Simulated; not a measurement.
# ScV: a trial structure relaxed, part 3 of 3

The task: take a trial cell of ScV to zero force and stress.

DFT PBE, scalar-relativistic, plane waves, PAW. Earlier steps stand in the parts before.

### Step 4. Final relaxation

The end of the coarse run is made exact in the group found at a tolerance of 0.06 Å and reduced to its primitive cell.

Contents of input.yaml:

```yaml
crystal:
  lattice:
    - [3.3936245693, 0.0, 0.0]
    - [0.0, 3.3936245693, 0.0]
    - [0.0, 0.0, 3.3936245693]
  atoms:
    - { symbol: Sc, position: [0.5, 0.5, 0.5], spin: 0.42 }
    - { symbol: V, position: [0.0, 0.0, 0.0], spin: 2.53 }
basis:
  ecutwfc: 420
kpoints:
  mp_grid: { grid: [16, 16, 16] }
hamiltonian:
  xc: pbe
scf:
  occupations: { method: gaussian, width: 0.1 }
output:
  forces: true
  stress: true
  eigenvalues: true
  populations: true
  write_density: true
  write_potential: true
  elf: true
  volumetric_format: npy
magnetization:
  spin_polarized: true
relax:
  adjacent_minimum: "off"
  f_tol: 0.01
  max_steps: 80
  cell: { stress_tol: 0.05 }
```

Started as:

```sh
> dft run input.yaml --threads 1 --pin off --max-ram 2048MiB --backend cpu --events-out ev --progress --plain --runs-dir out
```

Standard output (excerpt; [...] marks lines left out):

```text
Warning: RAYON_NUM_THREADS=1 ignored (pool sized by the plan → 1); use --threads N
[...]
Pseudopotentials: kind: paw
Pseudopotential: Sc, paw, valence charge 11, recommended cutoff 420 eV (normal), Sc.paw
Pseudopotential: V, paw, valence charge 13, recommended cutoff 420 eV (normal), V.paw
Functional definition: PBE
[...]
Crystal: 2 atoms, lattice volume = 39.083 Å³
[...]
  cell:  # Å, volume = 39.0833 Å³
    - [3.3936245693, 0.0, 0.0]
    - [0.0, 3.3936245693, 0.0]
    - [0.0, 0.0, 3.3936245693]
  atoms:
    - { symbol: Sc, position: [0.49999999999999994, 0.49999999999999994, 0.49999999999999994] }
    - { symbol: V, position: [0.0, 0.0, 0.0] }
--- Löwdin populations: 2 sites ---
  site symbol       q [e]    m [muB]
     0     Sc     10.9290     0.5587
     1      V     12.7832     2.6757
  spilling = 0.011991 (of n_electrons = 24.000000)
```

Wall time 33 s (1 thread of Arm Neoverse V2, shared host); peak memory 0.48 GiB.

Relaxation path:

| step | E - E(step 1) (eV/cell) | largest force component (eV/Å) | pressure (GPa) | volume (Å³) |
| --- | --- | --- | --- | --- |
| 1 | 0.0000 | 0.0000 | 0.03 | 39.08 |
| 2 | 0.0000 | 0.0000 | 0.03 | 39.08 |

Step 1 is the start. Step 2 repeats the geometry before it on a plane-wave basis chosen anew for that cell, so its energy need not be comparable with the rows above.

|  | before | after | change |
| --- | --- | --- | --- |
| a (Å) | 3.394 | 3.394 | 0.0 % |
| b (Å) | 3.394 | 3.394 | 0.0 % |
| c (Å) | 3.394 | 3.394 | 0.0 % |
| volume (Å³/atom) | 19.54 | 19.54 | 0.0 % |
| shortest distance (Å) | 2.939 | 2.939 | 0.0 % |
| space group (0.01 Å) | Pm-3m | Pm-3m | same |

Forces and stress were held to the start's 48 operations: a distortion of lower symmetry was not tested.

Per atom:

```tsv
atom	moment in the atom's sphere (μB)	Löwdin electrons
Sc1	0.38	10.93
V2	2.33	12.78
```

The Löwdin counts miss 0.29 of the 24 electrons, which the atomic orbitals do not span, so they are no charges.

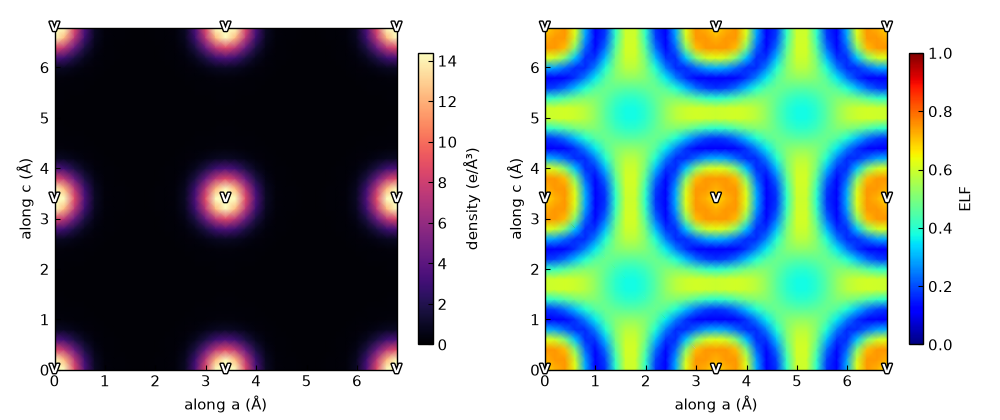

Density (left) and ELF (right) in a lattice plane of the grid's cell (edges 3.39 and 3.39 Å, at 0.000 of the third edge), which holds V. Only atoms in the plane are labelled; the density scale stops at 14.38 e/Å³. Both are smooth fields of the valence electrons: close to the nuclei they are not physical.

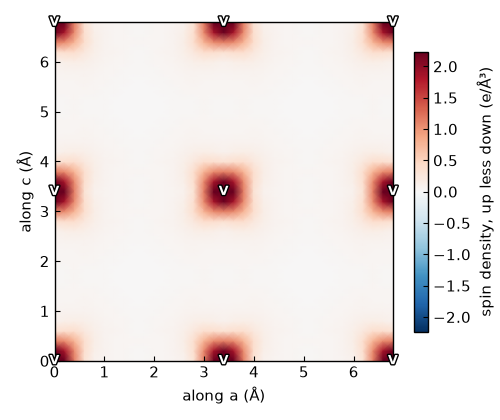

Spin density in a lattice plane of the grid's cell (edges 3.39 and 3.39 Å, at 0.000 of the third edge), which holds V.

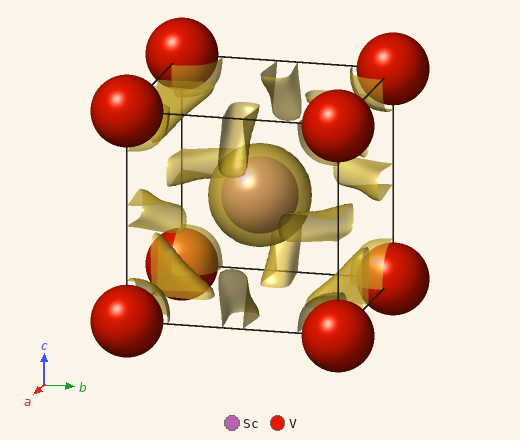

Surface of ELF = 0.54, drawn in one cell.

The highest ELF values outside the cores: 0.60 between the atoms, 1.6 Å from V.

### Step 5. A further run, with the input changed

Contents of input.yaml:

```yaml
crystal:
  lattice:
    - [3.3936245693, 0.0, 0.0]
    - [0.0, 3.3936245693, 0.0]
    - [0.0, 0.0, 3.3936245693]
  atoms:
    - { symbol: Sc, position: [0.5, 0.5, 0.5], spin: 0.42 }
    - { symbol: V, position: [0.0, 0.0, 0.0], spin: 2.53 }
basis:
  ecutwfc: 420
kpoints:
  mp_grid: { grid: [16, 16, 16] }
hamiltonian:
  xc: pbe
scf:
  occupations: { method: gaussian, width: 5.0 }
  max_iter: 60
output:
  forces: true
  eigenvalues: true
  stress: true
magnetization:
  spin_polarized: true
```

Started as:

```sh
> dft run input.yaml --threads 1 --pin off --max-ram 2048MiB --backend cpu --events-out ev --progress --plain --runs-dir out
```

Standard output (excerpt; [...] marks lines left out):

```text
Warning: RAYON_NUM_THREADS=1 ignored (pool sized by the plan → 1); use --threads N
band count auto-derived: 31 (N_el = 24.0; filled up to band 12; 18 by the electrons, moments and atoms)
[...]
[... 4 set-up lines as earlier in the session ...]
[...]
Crystal: 2 atoms, lattice volume = 39.083 Å³
[...]
WARN: the starting moments were not kept: the SCF closed with an absolute magnetisation of 8.3e-7 μB, where they sum to 2.95 μB in size (2 sites). That is at most 0.1 of that sum. Measured as dr2_m measures the in/out step, that magnetisation stands 6.0e-14 eV from none, at or under the [...]
Per-site moments (μB) at R_I (Å): [(2.106357785521125e-7, 1.21232309876734), (-4.397151308302461e-8, 1.21232309876734)]
Free energy (F): -5063.182236 eV
[...]
E sigma→0 (E₀):  -5050.966901 eV
Entropy (-TS):   -24.430668 eV (-12215.334 meV/atom)
Fermi energy:    11.420961 eV
[...]
--- Forces (eV/Å), atoms counted from 1 ---
  atom   1  Sc     0.00000000    -0.00000000     0.00000000
  atom   2  V     -0.00000000     0.00000000     0.00000000
[...]
--- Stress (GPa, compression-positive) ---
       26.767966       0.000000       0.000000
        0.000000      26.767966       0.000000
        0.000000       0.000000      26.767966
  P = ⅓ Tr σ = 26.7680 GPa (267.680 kbar)
--- Band table (eV; the first three rows and the last of 330) ---
[...]
```

Wall time 28 s (1 thread of Arm Neoverse V2, shared host); peak memory 0.58 GiB.

### Step 6. Checking the result

The run converged and reported no error, with warnings (seeded moment not kept). It gives a pressure of 27 GPa, far from the sound run.

In the input, scf.occupations.width is 5.0. Occupations are smeared over electronvolts, wider than many features of the bands.

To undo it: set scf.occupations.width to 0.1.

```tsv
run	ending	energy change	pressure (GPa)	gap (eV)	abs. moment (μB)	force (eV/Å)	cycles	time
step 4	converged	0	0.0	0.00	3.41	0.00	-	33 s
altered	converged	-1.72 eV/atom (σ→0)	26.8	0.00	0.00	0.00	11	28 s
```

Changing the smearing moves the energy by -1.72 eV/atom (σ→0 values), and the pressure goes from 0.0 to 26.8 GPa and the absolute moment goes from 3.41 to 0.00 μB.

### Step 7. What came out

This closing draws on all 3 parts. Changes of volume or cell count from the first structure of part 1.

```
                              quantity                                                                      value
symmetry at the end (tolerance 0.05 Å)                                                space group Pm-3m (No. 221)
                     conventional cell  a = 3.394 Å, b = 3.394 Å, c = 3.394 Å, α = 90.00°, β = 90.00°, γ = 90.00°
                                volume                                                              19.54 Å³/atom
              energy over the elements                                                              +0.35 eV/atom
                       gap on the mesh                                                               none (metal)
                          total moment                                                               3.40 μB/cell
```

In words: The space group Pm-3m (No. 221) is kept, and the volume per atom grows by 6.4 % from the first guess. The formation energy is positive, so the separate elements lie lower. No finished test with a distortion of lower symmetry is shown, so the end may be a saddle point. Other magnetic orders were not searched.
